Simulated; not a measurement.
**One shape, several levels: BH3F− (SMILES [BH3-]F)**

Aim: a comparison of 6 runs (BLYP/STO-3G, SVWN5/STO-3G, UB3LYP/STO-3G, UPBE0/STO-3G, UCCSD(T)/STO-3G, FCI/STO-3G) of BH3F−. 

The results are computed with an electronic-structure code.

3 further runs of the same task are left out: 1 that didn't finish, 2 set aside as unsound or not needed.

**1. The system as given**

The species is BH3F− (5 atoms), meant as a singlet with charge -1. SMILES: `[BH3-]F`. The H5–B1 distance was set to 1.535 Å, away from the relaxed value.

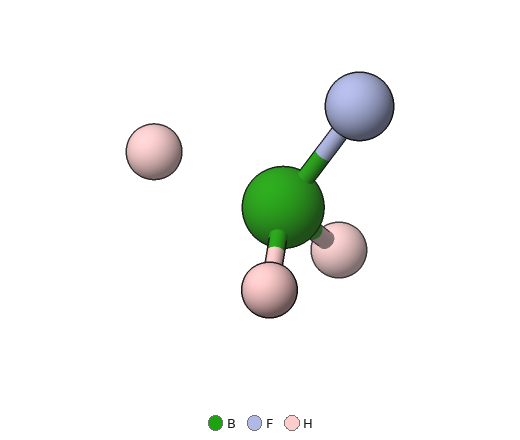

The structure, seen from a chosen angle (boron green, fluorine light blue, hydrogen pink).

**2. A single-point energy at BLYP/STO-3G (run 1)**

File run.yaml:

```yaml
crystal:
  periodic: [false, false, false]
  atoms:
    - symbol: B
      position_ang: [-0.175200, -0.232306, 0.046042]
    - symbol: F
      position_ang: [0.716100, -0.979496, 0.906902]
    - symbol: H
      position_ang: [-1.206790, 0.002624, 0.668032]
    - symbol: H
      position_ang: [-0.414010, -0.912876, -0.947608]
    - symbol: H
      position_ang: [0.522090, 1.075700, -0.353640]
basis:
  gaussian:
    orbitals: STO-3G
total_charge: -1
hamiltonian:
  xc: {name: BLYP}
accuracy: high
```

On the command line:

```sh
$ dft run run.yaml --threads 1 --pin off --max-ram 2610MiB --events-out events.jsonl --progress --plain --runs-dir runs
```

Standard output:

```text
Warning: RAYON_NUM_THREADS=1 ignored (pool sized by the plan → 1); use --threads N
Functional definition: BLYP
  name "BLYP"
  parameter beta = 0.0042
  parameter a = 0.04918
  parameter b = 0.132
  parameter c = 0.2533
  parameter d = 0.349
  exchange = b88_x(beta = beta)
  correlation = lyp_c(a = a, b = b, c = c, d = d)
207 factors; integrals over basis functions are off by at most 5.8e-8 eV
mean field evaluation 1: about -3381.4572 eV, gradient 5.2e1 eV
mean field evaluation 2: about -3384.0812 eV, gradient 3.3e1 eV
mean field evaluation 4: about -3389.4850 eV, gradient 2.5e0 eV
mean field evaluation 8: about -3389.4353 eV, gradient 8.0e-2 eV
mean field evaluation 16: about -3389.4353 eV, gradient 1.2e-8 eV
mean field -3389.43534339 eV, -124.5594514277 hartree, gradient 1.3e-8 eV, S^2 0.000000; 0 other end points of the search recorded, 0 dependent functions left out
reference -3389.43537343 eV, -124.5594525316 hartree; 9, 9 occupied and 4, 4 virtual orbitals, 207 factors
Total energy: -3389.43537343 eV, -124.5594525316 hartree
```

It took 0.61 s on 1 thread of AMD EPYC 7R43 (Zen 3), shared host; peak memory 0.088 GiB.

**3. A single-point energy at SVWN5/STO-3G (run 2)**

File molecule.yaml:

```yaml
crystal:
  periodic: [false, false, false]
  atoms:
    - symbol: B
      position_ang: [-0.175200, -0.232306, 0.046042]
    - symbol: F
      position_ang: [0.716100, -0.979496, 0.906902]
    - symbol: H
      position_ang: [-1.206790, 0.002624, 0.668032]
    - symbol: H
      position_ang: [-0.414010, -0.912876, -0.947608]
    - symbol: H
      position_ang: [0.522090, 1.075700, -0.353640]
basis:
  gaussian:
    orbitals: STO-3G
total_charge: -1
hamiltonian:
  xc: {name: SVWN5}
accuracy: high
```

On the command line:

```sh
$ dft run molecule.yaml --threads 1 --pin off --max-ram 2610MiB --events-out events.jsonl --progress --plain --runs-dir runs
```

Standard output:

```text
Warning: RAYON_NUM_THREADS=1 ignored (pool sized by the plan → 1); use --threads N
Functional definition: SVWN5
  name "SVWN5"
  exchange = slater_x
  correlation = vwn5_c
207 factors; integrals over basis functions are off by at most 5.8e-8 eV
mean field evaluation 1: about -3356.1125 eV, gradient 5.3e1 eV
mean field evaluation 2: about -3358.6715 eV, gradient 3.3e1 eV
mean field evaluation 4: about -3364.1141 eV, gradient 2.1e0 eV
mean field evaluation 8: about -3364.0557 eV, gradient 9.7e-2 eV
mean field evaluation 16: about -3364.0557 eV, gradient 2.5e-8 eV
mean field -3364.05571000 eV, -123.6267671035 hartree, gradient 2.5e-8 eV, S^2 0.000000; 0 other end points of the search recorded, 0 dependent functions left out
reference -3364.05571140 eV, -123.6267671551 hartree; 9, 9 occupied and 4, 4 virtual orbitals, 207 factors
Total energy: -3364.05571140 eV, -123.6267671551 hartree
```

Wall time 0.45 s (1 thread of AMD EPYC 7R43 (Zen 3), shared host); peak memory 0.099 GiB.

Runs 3 to 4 aren't shown in full; the table further down has their settings and results.

**4. The energy at UCCSD(T)/STO-3G (run 5)**

File in.yaml:

```yaml
crystal:
  periodic: [false, false, false]
  atoms:
    - {symbol: B, position_ang: [-0.175200, -0.232306, 0.046042]}
    - {symbol: F, position_ang: [0.716100, -0.979496, 0.906902]}
    - {symbol: H, position_ang: [-1.206790, 0.002624, 0.668032]}
    - {symbol: H, position_ang: [-0.414010, -0.912876, -0.947608]}
    - {symbol: H, position_ang: [0.522090, 1.075700, -0.353640]}
basis:
  gaussian: {orbitals: STO-3G}
total_charge: -1
magnetization: {spin_polarized: true}
correlation: {method: ccsd_t, frozen_orbitals: {B: 1, F: 1, H: 0}}
accuracy: high
scf: {omitted_lower_state_checks: [cluster_reference, increment]}
```

On the command line:

```sh
$ dft run in.yaml --threads 1 --pin off --max-ram 2610MiB --events-out events.jsonl --progress --plain --runs-dir runs
```

Standard output:

```text
Warning: RAYON_NUM_THREADS=1 ignored (pool sized by the plan → 1); use --threads N
[... 11 lines left out ...]
2 core orbitals not correlated: weight in the atoms' cores, before any rotation towards them, 1.000 or more for the frozen orbitals, at most 0.000 for the correlated occupied ones
[... 21 lines left out ...]
Total energy: -3376.70069419 eV, -124.0914617014 hartree
Checks for a lower state left out: cluster_reference, increment
```

Run time: 0.18 s. Hardware: 1 thread of AMD EPYC 7R43 (Zen 3), shared host.

**5. A single-point energy at FCI/STO-3G (run 6)**

File input.yaml:

```yaml
crystal:
  periodic: [false, false, false]
  atoms:
    - {symbol: B, position_ang: [-0.175200, -0.232306, 0.046042]}
    - {symbol: F, position_ang: [0.716100, -0.979496, 0.906902]}
    - {symbol: H, position_ang: [-1.206790, 0.002624, 0.668032]}
    - {symbol: H, position_ang: [-0.414010, -0.912876, -0.947608]}
    - {symbol: H, position_ang: [0.522090, 1.075700, -0.353640]}
basis:
  gaussian:
    orbitals: STO-3G
total_charge: -1
magnetization:
  spin_polarized: false
correlation:
  method: fci
  frozen_orbitals: {B: 1, F: 1, H: 0}
accuracy: high
```

On the command line:

```sh
$ dft run input.yaml --threads 1 --pin off --max-ram 2610MiB --events-out events.jsonl --progress --plain --runs-dir runs
```

Standard output:

```text
Warning: RAYON_NUM_THREADS=1 ignored (pool sized by the plan → 1); use --threads N
Functional definition: HF
  name "HF"
  exchange = exact_x
  correlation = 0
207 factors; integrals over basis functions are off by at most 5.8e-8 eV
mean field evaluation 1: about -3373.1017 eV, gradient 1.5e1 eV
mean field evaluation 2: about -3373.1625 eV, gradient 1.5e1 eV
mean field evaluation 4: about -3374.3437 eV, gradient 8.7e-1 eV
mean field evaluation 8: about -3374.3459 eV, gradient 7.1e-6 eV
mean field -3374.34594319 eV, -124.0049261984 hartree, gradient 1.9e-8 eV, S^2 0.000000; 0 other end points of the search recorded, 0 dependent functions left out
2 core orbitals not correlated: weight in the atoms' cores, before any rotation towards them, 1.000 or more for the frozen orbitals, at most 0.000 for the correlated occupied ones
reference -3374.34594319 eV, -124.0049261984 hartree; 7, 7 occupied and 4, 4 virtual orbitals, 207 factors
state -3376.70768068 eV, -124.0917184504 hartree
Total energy: -3376.70768068 eV, -124.0917184504 hartree
```

It took 0.57 s on 1 thread of AMD EPYC 7R43 (Zen 3), shared host; peak memory 0.093 GiB.

**6. All runs side by side**

```csv
run,level,frozen core orbitals,energy (Eh),wall time
1,BLYP/STO-3G,–,-124.559453,0.61 s
2,SVWN5/STO-3G,–,-123.626767,0.45 s
3,UB3LYP/STO-3G,–,-124.621646,0.95 s
4,UPBE0/STO-3G,–,-124.495733,1 s
5,UCCSD(T)/STO-3G,2,-124.091462,0.18 s
6,FCI/STO-3G,2,-124.091718,0.57 s
```

**7. What came out**

| quantity | value |
| --- | --- |
| run 6: total energy | -124.09172 Eh |
| run 6: correlation energy (2 core orbitals frozen) | -86.8 mEh |

Against full CI in this basis: UCCSD(T) +0.3 mEh. Totals of different functionals can't be ranked against each other. In runs 1, 2, 3, 4, 5, 6 the basis is minimal, so the values are rough. All runs together took 3.8 s, the longest 1 s.
